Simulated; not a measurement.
# InAs (model cell, started as layered BN type): a soft mode frozen in, part 3 of 3

Which phase does InAs (model cell, started as layered BN type) fall into along its unstable mode, and how much energy does it gain?

DFT r2SCAN, scalar-relativistic, plane waves, PAW; PAW set soft_1.

So far. Step 5 (Energy along the mode, all amplitudes (two of the runs …): The lowest of the steps tried is at 0.14 Å, 17.8 meV/atom below the parent; the bottom of the well need not coincide with a step. Step 7 (The new phase in its own primitive cell): The largest force component left is 0.14 meV/Å and the pressure is 0.000 GPa, within the tolerances set. The cell now holds 30.04 Å³/atom. The relaxed cell has a = 7.453, c = 4.326 Å (conventional setting).

The structure was built from a prototype and need not be the compound's stable phase.

**8. Modes of the new phase, k-mesh 4×4×8**

A relaxed structure may still be a saddle point, so its zone-centre modes are computed. No field response is asked.

The input, input.yaml:

```yaml
crystal:
  lattice:
    - [7.4526062194, 0.0, 0.0]
    - [0.0, 7.4526062194, 0.0]
    - [0.0, 0.0, 4.326262756]
  atoms:
    - { symbol: In, position: [0.3225406546, 0.6774593454, 0.5] }
    - { symbol: In, position: [0.1774593454, 0.1774593454, 0.0] }
    - { symbol: In, position: [0.8225406546, 0.8225406546, 0.0] }
    - { symbol: In, position: [0.6774593454, 0.3225406546, 0.5] }
    - { symbol: As, position: [0.1812682111, 0.8187317889, 0.0] }
    - { symbol: As, position: [0.3187317889, 0.3187317889, 0.5] }
    - { symbol: As, position: [0.6812682111, 0.6812682111, 0.5] }
    - { symbol: As, position: [0.8187317889, 0.1812682111, 0.0] }
kpoints:
  mp_grid: { grid: [4, 4, 8] }
hamiltonian:
  xc: r2scan
  pseudopotentials: { kind: paw, paw: { folder: soft_1 } }
scf:
  occupations: { method: methfessel_paxton, width: 0.2 }
output:
  eigenvalues: true
phonons:
  method: dfpt
```

On the command line:

```console
> dft run input.yaml --threads 4 --pin off --max-ram 10240MiB --backend cpu --events-out ev --progress --plain --runs-dir out
```

Numbers of over 12 decimals in the logs are rounded to 6 here.

The log of the run:

```text
[...]
Crystal: 8 atoms, lattice volume = 240.286 Å³
Basis set: ecut = 500 eV, 6111 PW (Γ), exchange–correlation on 300×300×160 points (125 copies of the dense FFT grid, shifted against one another)
Bands: 68, of which v1, the nominal top of the filled ones, is band 56 counted from 1 (55 counted from 0)
Symmetry: 16 space group operations
k-points: 68 of 128 (irreducible under 1 space group operation, time reversal used)
[...]
SCF iter  11: F=-41908.437319 eV  HF=-41908.437319 eV  |F-HF|=7.28e-12  |Δ(HF+E_count)|=  1.31e-10  S|Δr|=    0.00e0  Δρ=5.20e-8  dr2=8.01e-12  dr2_τ=2.32e-13  ethr=1.00e-12  ⟨swp⟩=5.2  Hψ=20698  notcnv=0
SCF 1 converged in 11 iterations: F = -41908.437319 eV  dr2 = 8.01e-12
[...]
DFPT response loops at Γ: preconditioner auto → none (partly filled bands, converged f_vac=0.152); β = 0.50; Broyden in place of MSR1
SCF converged after 11 iterations
[...]
Free energy (F): -41908.437319 eV
[...]
Internal energy: -41908.440766 eV  (E = F + TS)
E sigma→0 (E₀):  -41908.438181 eV
Entropy (-TS):   0.003447 eV (0.431 meV/atom)
Fermi energy:    6.444220 eV
[...]
--- Band table (eV; the first three rows and the last of 68) ---
  k-point 0: bands = [... 52 lower, 6.1742, 6.3199, 6.3914, 6.3914, 6.6036, 8.0410, 8.1422, 8.1422, ... 8 higher]
  k-point 1: bands = [... 52 lower, 4.9873, 6.0541, 6.2633, 6.2633, 7.8060, 8.6816, 8.6816, 8.8625, ... 8 higher]
  k-point 2: bands = [... 52 lower, 4.2399, 5.6862, 5.8649, 5.8649, 8.6756, 9.1227, 9.3550, 9.3550, ... 8 higher]
  k-point 67: bands = [... 52 lower, 5.0065, 5.0065, 5.0427, 5.0427, 7.6156, 7.6156, 8.9811, 8.9811, ... 8 higher]
[...]
k mesh reduced under 1 symmetry operation, with k and −k counted as one. Each operation leaves every solved perturbation unchanged. A smaller set is not considered because the functional reads the kinetic-energy density
  ASR residual: 2.097e-4 → 0.000e0 eV/Å²; symmetrization residual: 2.144e-4 eV/Å²
  ASR residual per site (eV/Å²): 1.28e-4 1.28e-4 1.28e-4 1.28e-4 2.10e-4 2.10e-4 2.10e-4 2.10e-4
  Γ frequencies (cm⁻¹): 0.00 0.00 0.00 12.28 39.67 39.67 56.60 59.49 83.86 124.73 124.73 164.98 168.18 184.82 184.82 187.92 211.40 211.75 211.75 214.23 214.23 217.04 224.38 233.80
  non-analytic LO–TO correction: not included (Born effective charges unavailable; polar crystals: no LO–TO splitting at Γ)
```

It took 8 min on 4 threads of Intel Xeon Platinum 8375C at 2.90GHz (Ice Lake), shared host; peak memory 7.1 GiB; 32 min of CPU time.

Numbers from this step:

```yaml
sum_rule_residual_before_enforcement: 2.10e-4 eV/Å²
point_group: 4/mmm
highest_optical_mode_at_the_zone_centre_no_lo_to_term: 233.8 cm⁻¹
lowest_optical_zone_centre_mode: 12.28 cm⁻¹
```

Patterns of degenerate modes are one choice out of their space. The modes at Γ (shares of kinetic energy by element, %):

```csv
mode,frequency (cm⁻¹),symmetry,In %,As %
1,0.0,acoustic,61,39
2,0.0,acoustic,61,39
3,0.0,acoustic,61,39
4,12.3,B1g,61,39
5,39.7,Eg,64,36
6,39.7,Eg,64,36
7,56.6,B1u,71,29
8,59.5,A2g,81,19
9,83.9,A1g,69,31
10,124.7,Eu,70,30
11,124.7,Eu,70,30
12,165.0,B1g,39,61
13,168.2,B2g,100,0
14,184.8,Eu,40,60
15,184.8,Eu,40,60
16,187.9,A2g,19,81
17,211.4,B2g,0,100
18,211.8,Eu,30,70
19,211.8,Eu,30,70
20,214.2,Eg,36,64
21,214.2,Eg,36,64
22,217.0,B1u,29,71
23,224.4,A2u,39,61
24,233.8,A1g,31,69
```

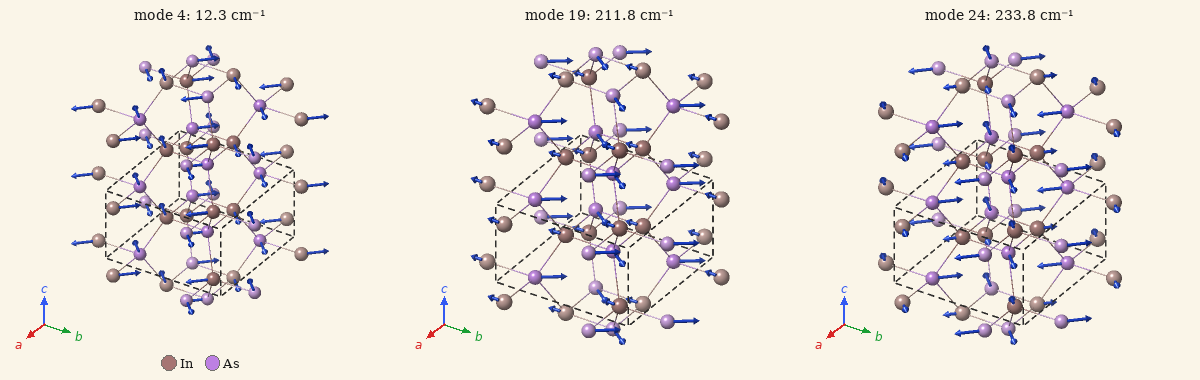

Displacement patterns of modes 4, 19 and 24 at Γ; arrows are exaggerated. 1×1×2 cells are drawn. Some periodic images of atoms are drawn too.

Before it was imposed, the acoustic sum rule was missed by 2.1e-4 eV/Å². Small misses are needed for a sound result but don't prove that mesh and cutoff are converged. The lowest optical mode is real, 12.3 cm⁻¹.

**9. The phases reached**

The phases reached along the modes that were followed are set side by side.

Energies are those of the first relaxation, on the mesh of the frozen mode; space group, volume and gap are those of the last relaxation. Phases, by row:

```csv
mode frozen in,space group,energy from parent (meV/atom),volume (Å³/atom),gap on mesh (eV),lowest zone-centre optical mode (cm⁻¹),largest shift (Å)
parent,P6_3/mmc,0,27.55,0,–,–
"q = (0, 0, 0), 121i cm⁻¹",P6_3mc,-262.4,28.49,0.134,42,0.445
"q = (0, -0.5, 0), 95i cm⁻¹",P4_2/mnm,-200.6,30.04,0.212,12.3,0.547
```

**10. Summary of results**

* unstable mode of the parent: q = (0, -0.5, 0), 95i cm⁻¹
* depth at the lowest point sampled: 17.8 meV/atom
* largest atomic shift at that point: 0.14 Å
* space group reached (within 0.01 Å): P4_2/mnm
* energy gained over the parent (first relaxation, on the mesh of the frozen mode): 201 meV/atom
* volume per atom, phase reached: 30.0 Å³
* gap on the k-mesh, phase reached: 0.212 eV
* lowest optical zone-centre mode, phase reached: 12.3 cm⁻¹
* highest optical mode at the zone centre (no LO-TO term), phase reached: 234 cm⁻¹

What this shows: Along this mode the structure falls into P4_2/mnm, 201 meV/atom below the parent. At the parent's cell the well is 17.84 meV/atom deep on the steps tried, with its lowest point at a shift of 0.14 Å. Relaxing atoms and cell changes the gain by +182.73 meV/atom against the lowest step (energies at zero smearing). Most of the total comes from this relaxation. The new phase has no imaginary mode at the zone centre of its cell; other wavevectors were not checked. Of the 2 patterns followed to their end from this parent, this one ends 61.8 meV/atom above the lowest, P6_3mc. Each path keeps the symmetry of its pattern, so a lower phase may lie along a pattern not tried. The q mesh is too sparse to interpolate, so only the solved wavevectors are given. With no gap, or one that is small against the smearing, the frequencies hang on the k mesh and the smearing, most of all near Kohn anomalies. An optical mode within 15 cm⁻¹ of zero is at the mercy of small errors in the force constants, and even its sign is uncertain. A phonon run warned that its eigensolver left some bands unconverged in a pass. The starting cell was built on a prototype and not taken from a measurement, so the phase need not exist.

[Logs are printed without paths, hosts, clocks, repeated set-up lines and the standing remarks that a program may print on its own settings, such as how far it seeks lower states.]

[Hosts, paths, dates, database ids (printed as entryN), source tags and the programs' standing remarks are cut or masked in the printed files.]
